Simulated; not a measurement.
Nudged elastic band, with input and output: AlN$_{2}$H$_{6}$F$_{3}$

System: AlN$_{2}$H$_{6}$F$_{3}$.
Method: RKS revPBE-D4/def2-SVP.

One setting was made poor on purpose. It belongs to a series of runs on one base structure; here: band between the two ends. Figures and captions count atoms from 1; the log counts them from 0 in places.

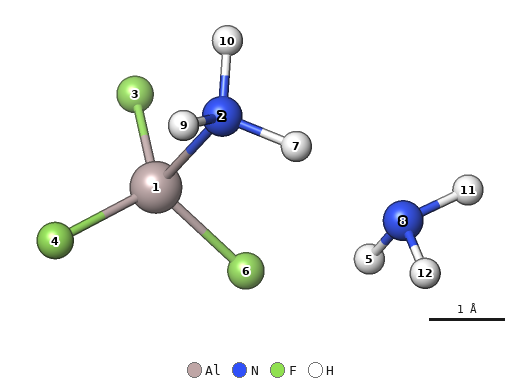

*The starting structure (ball-and-stick view, seen at a tilt; atoms are numbered from 1 in the order of the input). Sticks mark near contacts.*

Bond lengths as drawn: Al–F 1.69 to 1.71 Å, Al–N 1.99 Å and H–N 1.03 to 1.08 Å.

### The input
```yaml
crystal:
  periodic: [false, false, false]
  atoms:
    - { symbol: Al, position_ang: [-0.126888, -1.659846, 0.474709] }
    - { symbol: "N", position_ang: [-1.125119, -0.154234, -0.36336] }
    - { symbol: F, position_ang: [-0.069344, -2.809309, -0.763809] }
    - { symbol: F, position_ang: [-1.059397, -2.01969, 1.838195] }
    - { symbol: H, position_ang: [1.475322, 0.944354, 0.258989] }
    - { symbol: F, position_ang: [1.384337, -0.940767, 0.830888] }
    - { symbol: H, position_ang: [-0.4781, 0.704732, -0.397827] }
    - { symbol: "N", position_ang: [0.946797, 1.712648, -0.192195] }
    - { symbol: H, position_ang: [-1.970379, 0.086666, 0.171869] }
    - { symbol: H, position_ang: [-1.425856, -0.383829, -1.320321] }
    - { symbol: H, position_ang: [1.500362, 2.016996, -1.004061] }
    - { symbol: H, position_ang: [0.948066, 2.502282, 0.467023] }
basis:
  gaussian: { orbitals: def2-SVP }
hamiltonian:
  xc: revpbe
  dispersion: d4
neb:
  order_check: false
  images: 9
  f_tol: 0.05
  max_iterations: 60
  initial_path: linear
  final_atoms:
    - { symbol: Al, position_ang: [-0.12489322, -1.69701212, 0.4874087] }
    - { symbol: "N", position_ang: [-1.06120718, -0.12021908, -0.34018575] }
    - { symbol: F, position_ang: [-0.09777434, -2.79130278, -0.79671197] }
    - { symbol: F, position_ang: [-1.12219434, -2.04217659, 1.80388535] }
    - { symbol: H, position_ang: [1.50585371, 0.93908114, 0.27721245] }
    - { symbol: F, position_ang: [1.37036164, -0.97522748, 0.86871592] }
    - { symbol: H, position_ang: [-0.39316134, 0.68518864, -0.35380374] }
    - { symbol: "N", position_ang: [1.35375481, 1.88110851, -0.106279] }
    - { symbol: H, position_ang: [-1.89615249, 0.15734269, 0.1946623] }
    - { symbol: H, position_ang: [-1.35810711, -0.31317546, -1.30701394] }
    - { symbol: H, position_ang: [1.19862584, 1.87740443, -1.11671922] }
    - { symbol: H, position_ang: [0.62469504, 2.3989911, 0.3889289] }
```

Hardware: 2 threads of Arm Neoverse V2, 24 GiB of memory available, shared host.

Command:
```bash
dft run input.yaml --threads 2 --pin off --max-ram 3072MiB --backend cpu --events-out ev --progress --plain --runs-dir out
```

### The program's output
```
Engine: dft, aarch64-unknown-linux-gnu
Functional definition: revPBE
  parameter kappa = 1.245
  parameter beta = 0.06672455060314922
  exchange = pbe_x(kappa = kappa, mu = beta*pi^2/3)
  correlation = pbe_c(beta = beta)
1329 factors; their error is unknown
mean field evaluation 1: about -17802.5280 eV, gradient 9.2e1 eV
mean field evaluation 2: about -17773.4038 eV, gradient 1.5e2 eV
mean field evaluation 4: about -17817.1403 eV, gradient 8.3e0 eV
mean field evaluation 8: about -17817.2693 eV, gradient 1.5e-1 eV
mean field evaluation 16: about -17817.1943 eV, gradient 1.6e-4 eV
mean field -17817.19430505 eV, -654.7698137827 hartree, gradient 3.3e-5 eV, S^2 0.000000; 0 other end points of the search recorded, 0 dependent functions left out
the calculation of the forces begins
reference -17817.19436425 eV, -654.7698159580 hartree; 30, 30 occupied and 88, 88 virtual orbitals, 1329 factors
1329 factors; their error is unknown
mean field evaluation 32: about -17816.7506 eV, gradient 4.5e-3 eV
mean field -17816.75059244 eV, -654.7535076450 hartree, gradient 5.0e-5 eV, S^2 0.000000; 0 other end points of the search recorded, 0 dependent functions left out
[... from here on the field's lines of each further geometry are left out, up to the last ...]
NEB iter   1: max|band force component| = 3.867e0 eV/Å  barrier→ = 0.6554 eV  barrier← = 0.1875 eV  Δτ_max = 0.1250 Å  (308 SCF iters)
NEB iter   2: max|band force component| = 1.120e0 eV/Å  barrier→ = 0.4716 eV  barrier← = 0.0037 eV  Δτ_max = 0.0701 Å  (252 SCF iters)
NEB iter   3: max|band force component| = 2.977e-1 eV/Å  barrier→ = 0.4707 eV  barrier← = 0.0028 eV  CI = image 9  Δτ_max = 0.0491 Å  (257 SCF iters)
NEB iter   4: max|band force component| = 1.493e-1 eV/Å  barrier→ = 0.4701 eV  barrier← = 0.0022 eV  CI = image 9  Δτ_max = 0.0231 Å  (260 SCF iters)
NEB iter   5: max|band force component| = 5.200e-2 eV/Å  barrier→ = 0.4692 eV  barrier← = 0.0013 eV  CI = image 9  Δτ_max = 0.0040 Å  (253 SCF iters)
the calculation of the forces begins
reference -17816.75059714 eV, -654.7535078174 hartree; 30, 30 occupied and 88, 88 virtual orbitals, 1329 factors
1329 factors; their error is unknown
mean field -17816.74395340 eV, -654.7532636646 hartree, gradient 1.1e-5 eV, S^2 0.000000; 1 other end points of the search recorded, 0 dependent functions left out
the calculation of the forces begins
reference -17816.74401073 eV, -654.7532657715 hartree; 30, 30 occupied and 88, 88 virtual orbitals, 1329 factors
NEB iter   6: max|band force component| = 3.053e-2 eV/Å  barrier→ = 0.4692 eV  barrier← = 0.0012 eV  CI = image 9  Δτ_max = 0.0000 Å  (461 SCF iters)
```

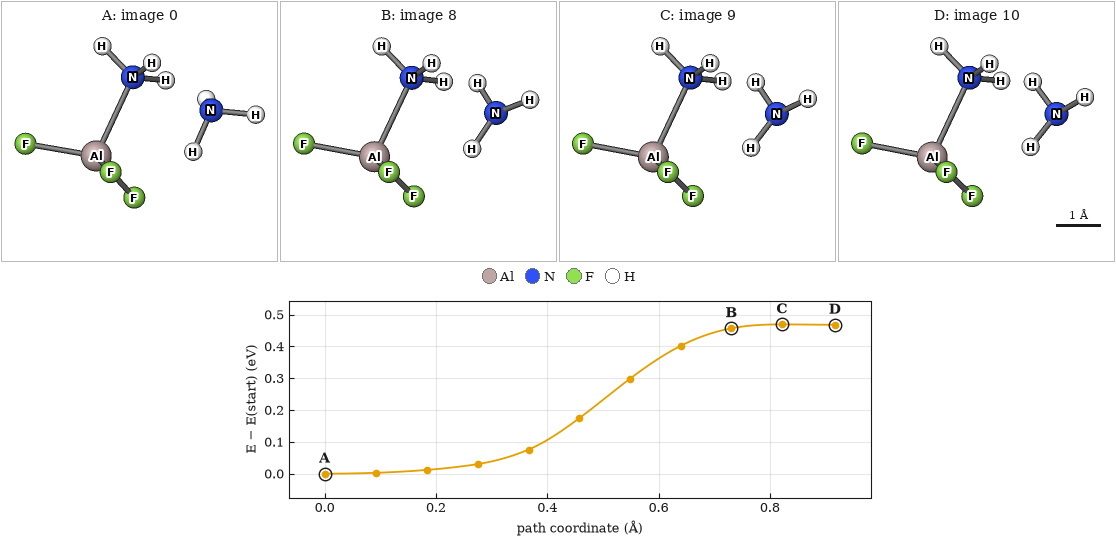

*Images of the last band (counted from 0; ball-and-stick, seen at a tilt) above the energy along the path; the line is a cubic interpolation that uses the forces.*

The highest image is number 9, 0.469 eV above the start and 0.001 eV above the end (the climbing image); the end lies 0.468 eV above the start. The path is 0.92 Å long. The band converged in 6 iterations.

```
Total energy: -17817.30910398 eV, -654.7740325655 hartree
Atom 0 at    -0.138749    -1.689872     0.487244 Å, force    -0.010430    -0.002518    -0.003209 eV/Å
Atom 1 at    -1.060073    -0.110671    -0.344227 Å, force     0.002103    -0.003998     0.001531 eV/Å
Atom 2 at    -0.134805    -2.804647    -0.780070 Å, force    -0.000084     0.000006     0.000152 eV/Å
Atom 3 at    -1.119563    -2.011686     1.822569 Å, force     0.000434     0.000826     0.000725 eV/Å
Atom 4 at     1.504737     0.900995     0.269068 Å, force     0.000869     0.003794    -0.000210 eV/Å
Atom 5 at     1.373037    -0.988093     0.845424 Å, force     0.008683     0.004421     0.000763 eV/Å
Atom 6 at    -0.378117     0.690533    -0.356155 Å, force    -0.001076     0.001317     0.000189 eV/Å
Atom 7 at     1.318099     1.835659    -0.111266 Å, force    -0.001133    -0.007104     0.000682 eV/Å
Atom 8 at    -1.893084     0.176259     0.188528 Å, force    -0.000577     0.000055    -0.000446 eV/Å
Atom 9 at    -1.358066    -0.301778    -1.311062 Å, force     0.001164     0.001340    -0.000243 eV/Å
Atom 10 at     1.226934     1.895073    -1.124196 Å, force    -0.005705     0.006763     0.016787 eV/Å
Atom 11 at     0.659452     2.408229     0.414242 Å, force     0.005751    -0.004902    -0.016720 eV/Å
Dipole moment:    -0.652714     1.018022    -0.557674 e Å
this run last wrote the band of iteration 6 to [file]
```

### The last band as extended XYZ (Å, eV, eV/Å)
```
12
Properties=species:S:1:pos:R:3:forces:R:3 image=0 energy=-17817.77823
Al   -0.1269   -1.6598    0.4747    0.0026   0.0028  -0.0026
N    -1.1251   -0.1542   -0.3634    0.0066   0.0005   0.0050
F    -0.0693   -2.8093   -0.7638   -0.0002   0.0005   0.0034
F    -1.0594   -2.0197    1.8382    0.0022  -0.0007  -0.0002
H     1.4753    0.9444    0.2590   -0.0002   0.0007  -0.0004
F     1.3843   -0.9408    0.8309   -0.0036  -0.0018  -0.0003
H    -0.4781    0.7047   -0.3978   -0.0024  -0.0030  -0.0016
N     0.9468    1.7126   -0.1922   -0.0063  -0.0003  -0.0025
H    -1.9704    0.0867    0.1719   -0.0035   0.0022   0.0018
H    -1.4259   -0.3838   -1.3203    0.0007   0.0015  -0.0057
H     1.5004    2.0170   -1.0041    0.0006  -0.0004   0.0036
H     0.9481    2.5023    0.4670    0.0035  -0.0019  -0.0005
12
Properties=species:S:1:pos:R:3:forces:R:3 image=1 energy=-17817.77551
Al   -0.1358   -1.6716    0.4765    0.0064   0.0083  -0.0005
N    -1.1111   -0.1514   -0.3569   -0.0030  -0.0031  -0.0004
F    -0.0827   -2.8172   -0.7660    0.0047  -0.0017   0.0010
F    -1.0766   -2.0328    1.8341    0.0050  -0.0001   0.0038
H     1.5072    0.9656    0.2600   -0.0183  -0.0069  -0.0050
F     1.3781   -0.9623    0.8406   -0.0024   0.0091  -0.0046
H    -0.4455    0.6967   -0.3830   -0.0275  -0.0012  -0.0096
N     0.9451    1.7072   -0.1941    0.0012   0.0071  -0.0006
H    -1.9531    0.1054    0.1758   -0.0122  -0.0118  -0.0006
H    -1.4106   -0.3661   -1.3176   -0.0106  -0.0115  -0.0007
H     1.4681    2.0207   -1.0220    0.0280   0.0058   0.0097
H     0.9167    2.5059    0.4526    0.0287   0.0060   0.0076
12
Properties=species:S:1:pos:R:3:forces:R:3 image=2 energy=-17817.76642
Al   -0.1407   -1.6752    0.4765   -0.0032   0.0020  -0.0026
N    -1.0975   -0.1454   -0.3527   -0.0218  -0.0200   0.0011
F    -0.0935   -2.8177   -0.7694    0.0109  -0.0081   0.0027
F    -1.0874   -2.0331    1.8312    0.0099  -0.0051   0.0098
H     1.5354    0.9780    0.2659   -0.0322  -0.0019  -0.0124
F     1.3779   -0.9785    0.8459   -0.0015   0.0130  -0.0054
H    -0.4127    0.6919   -0.3687   -0.0462   0.0025  -0.0193
N     0.9421    1.6917   -0.1916   -0.0036   0.0228  -0.0064
H    -1.9360    0.1260    0.1777   -0.0268  -0.0276  -0.0024
H    -1.3942   -0.3458   -1.3170   -0.0253  -0.0264  -0.0008
H     1.4294    2.0094   -1.0386    0.0667   0.0268   0.0265
H     0.8770    2.4988    0.4409    0.0730   0.0220   0.0091
12
Properties=species:S:1:pos:R:3:forces:R:3 image=3 energy=-17817.74809
Al   -0.1431   -1.6738    0.4760   -0.0204   0.0008  -0.0091
N    -1.0835   -0.1364   -0.3496   -0.0418  -0.0370   0.0021
F    -0.1014   -2.8134   -0.7730    0.0201  -0.0158   0.0054
F    -1.0954   -2.0282    1.8278    0.0171  -0.0115   0.0181
H     1.5565    0.9762    0.2726   -0.0311   0.0621  -0.0328
F     1.3791   -0.9863    0.8494    0.0058   0.0071  -0.0010
H    -0.3821    0.6928   -0.3578   -0.0561  -0.0117  -0.0198
N     0.9462    1.6746   -0.1861   -0.0960   0.0091  -0.0363
H    -1.9184    0.1458    0.1800   -0.0463  -0.0377  -0.0054
H    -1.3780   -0.3270   -1.3161   -0.0435  -0.0362  -0.0063
H     1.3882    1.9908   -1.0574    0.1263   0.0523   0.0952
H     0.8319    2.4849    0.4342    0.1658   0.0184  -0.0100
12
Properties=species:S:1:pos:R:3:forces:R:3 image=4 energy=-17817.70242
Al   -0.1427   -1.6729    0.4766   -0.0486   0.0251  -0.0263
N    -1.0711   -0.1262   -0.3474   -0.0545  -0.0619   0.0039
F    -0.1096   -2.8090   -0.7757    0.0302  -0.0185   0.0096
F    -1.1023   -2.0230    1.8243    0.0268  -0.0145   0.0231
H     1.5658    0.9565    0.2809    0.0402   0.2096  -0.0541
F     1.3803   -0.9879    0.8504    0.0206  -0.0039   0.0075
H    -0.3625    0.6976   -0.3522   -0.0123  -0.0032  -0.0057
N     0.9796    1.6752   -0.1754   -0.5085  -0.1992  -0.1215
H    -1.9050    0.1587    0.1823   -0.0502  -0.0327  -0.0071
H    -1.3655   -0.3149   -1.3142   -0.0470  -0.0318  -0.0099
H     1.3494    1.9709   -1.0845    0.2500   0.1109   0.2274
H     0.7834    2.4748    0.4351    0.3532   0.0199  -0.0469
12
Properties=species:S:1:pos:R:3:forces:R:3 image=5 energy=-17817.60339
Al   -0.1416   -1.6755    0.4786   -0.0566   0.0479  -0.0365
N    -1.0652   -0.1204   -0.3463   -0.0391  -0.0460   0.0039
F    -0.1159   -2.8074   -0.7771    0.0304  -0.0154   0.0136
F    -1.1071   -2.0199    1.8230    0.0297  -0.0137   0.0193
H     1.5612    0.9322    0.2857    0.1703   0.2458  -0.0172
F     1.3800   -0.9875    0.8498    0.0282  -0.0092   0.0118
H    -0.3598    0.6991   -0.3518    0.0490   0.0186   0.0103
N     1.0406    1.6989   -0.1621   -0.9622  -0.4553  -0.2059
H    -1.8992    0.1646    0.1838   -0.0369  -0.0247  -0.0074
H    -1.3608   -0.3099   -1.3130   -0.0355  -0.0223  -0.0061
H     1.3213    1.9561   -1.1086    0.3637   0.1795   0.2335
H     0.7462    2.4697    0.4380    0.4591   0.0949  -0.0194
12
Properties=species:S:1:pos:R:3:forces:R:3 image=6 energy=-17817.47912
Al   -0.1407   -1.6788    0.4808   -0.0484   0.0497  -0.0340
N    -1.0624   -0.1167   -0.3457   -0.0210  -0.0260   0.0040
F    -0.1209   -2.8065   -0.7779    0.0242  -0.0111   0.0127
F    -1.1105   -2.0176    1.8227    0.0251  -0.0106   0.0136
H     1.5502    0.9142    0.2860    0.2218   0.1492   0.0341
F     1.3787   -0.9875    0.8489    0.0289  -0.0086   0.0119
H    -0.3628    0.6978   -0.3526    0.0707   0.0276   0.0157
N     1.1091    1.7303   -0.1486   -1.0040  -0.4992  -0.2078
H    -1.8965    0.1683    0.1850   -0.0225  -0.0167  -0.0067
H    -1.3590   -0.3070   -1.3122   -0.0223  -0.0132  -0.0023
H     1.2971    1.9421   -1.1239    0.3565   0.1947   0.1245
H     0.7176    2.4613    0.4376    0.3911   0.1642   0.0341
12
Properties=species:S:1:pos:R:3:forces:R:3 image=7 energy=-17817.37620
Al   -0.1400   -1.6823    0.4830   -0.0336   0.0364  -0.0243
N    -1.0608   -0.1138   -0.3452   -0.0111  -0.0157   0.0038
F    -0.1255   -2.8058   -0.7785    0.0155  -0.0069   0.0084
F    -1.1135   -2.0155    1.8226    0.0164  -0.0062   0.0087
H     1.5359    0.9027    0.2830    0.1609   0.0394   0.0477
F     1.3771   -0.9877    0.8479    0.0251  -0.0046   0.0094
H    -0.3675    0.6957   -0.3537    0.0586   0.0248   0.0126
N     1.1795    1.7645   -0.1355   -0.6753  -0.3492  -0.1361
H    -1.8949    0.1713    0.1861   -0.0104  -0.0089  -0.0049
H    -1.3582   -0.3049   -1.3117   -0.0104  -0.0054  -0.0001
H     1.2736    1.9274   -1.1314    0.2361   0.1446   0.0267
H     0.6941    2.4484    0.4335    0.2282   0.1517   0.0482
12
Properties=species:S:1:pos:R:3:forces:R:3 image=8 energy=-17817.32128
Al   -0.1393   -1.6859    0.4851   -0.0210   0.0163  -0.0132
N    -1.0600   -0.1117   -0.3447   -0.0047  -0.0131   0.0034
F    -0.1300   -2.8051   -0.7791    0.0067  -0.0033   0.0028
F    -1.1163   -2.0135    1.8226    0.0068  -0.0021   0.0049
H     1.5198    0.8980    0.2771    0.0539  -0.0031   0.0214
F     1.3752   -0.9880    0.8468    0.0194   0.0015   0.0055
H    -0.3726    0.6932   -0.3549    0.0294   0.0160   0.0057
N     1.2496    1.8001   -0.1231   -0.2440  -0.1480  -0.0418
H    -1.8938    0.1740    0.1873   -0.0028  -0.0023  -0.0024
H    -1.3579   -0.3031   -1.3113   -0.0020   0.0001   0.0003
H     1.2505    1.9115   -1.1318    0.0816   0.0670   0.0008
H     0.6747    2.4306    0.4261    0.0767   0.0710   0.0126
12
Properties=species:S:1:pos:R:3:forces:R:3 image=9 energy=-17817.30905
Al   -0.1387   -1.6899    0.4872   -0.0104  -0.0025  -0.0032
N    -1.0601   -0.1107   -0.3442    0.0021  -0.0040   0.0015
F    -0.1348   -2.8046   -0.7801   -0.0001   0.0000   0.0002
F    -1.1196   -2.0117    1.8226    0.0004   0.0008   0.0007
H     1.5047    0.9010    0.2691    0.0009   0.0038  -0.0002
F     1.3730   -0.9881    0.8454    0.0087   0.0044   0.0008
H    -0.3781    0.6905   -0.3562   -0.0011   0.0013   0.0002
N     1.3181    1.8357   -0.1113   -0.0011  -0.0071   0.0007
H    -1.8931    0.1763    0.1885   -0.0006   0.0001  -0.0004
H    -1.3581   -0.3018   -1.3111    0.0012   0.0013  -0.0002
H     1.2269    1.8951   -1.1242   -0.0057   0.0068   0.0168
H     0.6595    2.4082    0.4142    0.0058  -0.0049  -0.0167
12
Properties=species:S:1:pos:R:3:forces:R:3 image=10 energy=-17817.31029
Al   -0.1393   -1.6954    0.4892    0.0015   0.0036  -0.0010
N    -1.0637   -0.1102   -0.3358   -0.0224  -0.0221   0.0015
F    -0.1280   -2.7908   -0.7942    0.0003  -0.0063  -0.0013
F    -1.1345   -2.0300    1.8100   -0.0015  -0.0018   0.0038
H     1.5160    0.9247    0.2704    0.0014  -0.0068   0.0026
F     1.3644   -0.9878    0.8638   -0.0006   0.0047  -0.0033
H    -0.3880    0.6887   -0.3527    0.0197   0.0187   0.0017
N     1.3714    1.8679   -0.1132   -0.0057   0.0118  -0.0064
H    -1.8937    0.1758    0.2023   -0.0009   0.0015  -0.0007
H    -1.3664   -0.3010   -1.3012   -0.0006  -0.0002  -0.0033
H     1.2121    1.8650   -1.1230    0.0035  -0.0007   0.0056
H     0.6494    2.3931    0.3846    0.0052  -0.0023   0.0009
```

### Summary

- outcome: converged
- highest image above the start: 0.469 eV
- highest image above the end: 0.001 eV
- wall time: 2.1 min (CPU time 4.1 min)
- peak memory: 0.14 GiB

A deliberately poor setting: straight start. Whether the highest image is a saddle point, and of what order, was not checked.
